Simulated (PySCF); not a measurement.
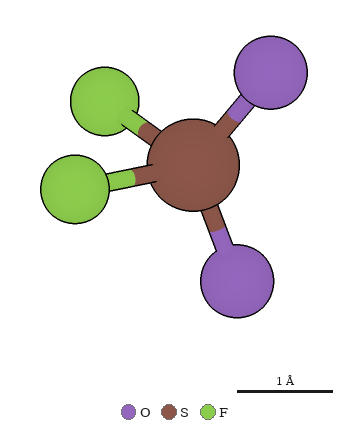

This is the input geometry for a relaxation of SO₂F₂. A ball-and-stick model, seen at a tilt.

The start comes from GFN2-xTB. Its atoms were then displaced at random by about 0.01 Å.

Level of theory: PBE0-D3(BJ)/def2-SVP geometry optimisation, gas phase (PySCF).

```xyz
5

O    -0.2179   -1.1304   -0.9725
S    -0.0696   -0.1654    0.0406
O    -0.3810   -0.3791    1.3854
F    -0.7111    1.2140   -0.4166
F     1.4131    0.4269   -0.0748
```

Predict the outcome.

Over 6 geometry steps the energy falls by 7.09 kJ/mol. The atom that moves furthest after the best rigid fit is O1 (0.039 Å). Largest moves by element: O 0.039 Å, F 0.037 Å, S 0.018 Å. Among the contacts that change: S2–O3 1.397 → 1.424 Å, S2–F5 1.601 → 1.576 Å, O1–S2 1.407 → 1.424 Å, S2–F4 1.588 → 1.576 Å. Bond angles that change, for instance: F4–S2–F5 91.8° → 94.8°, O1–S2–F4 110.2° → 107.8°. Cost: 9.1 s on 1 thread of Arm Neoverse V2 (shared host).

The structure at the end:

```xyz
5

O    -0.2261   -1.1118   -1.0058
S    -0.0550   -0.1560    0.0358
O    -0.3657   -0.3573    1.4110
F    -0.7349    1.1874   -0.4279
F     1.4153    0.4037   -0.0510
```
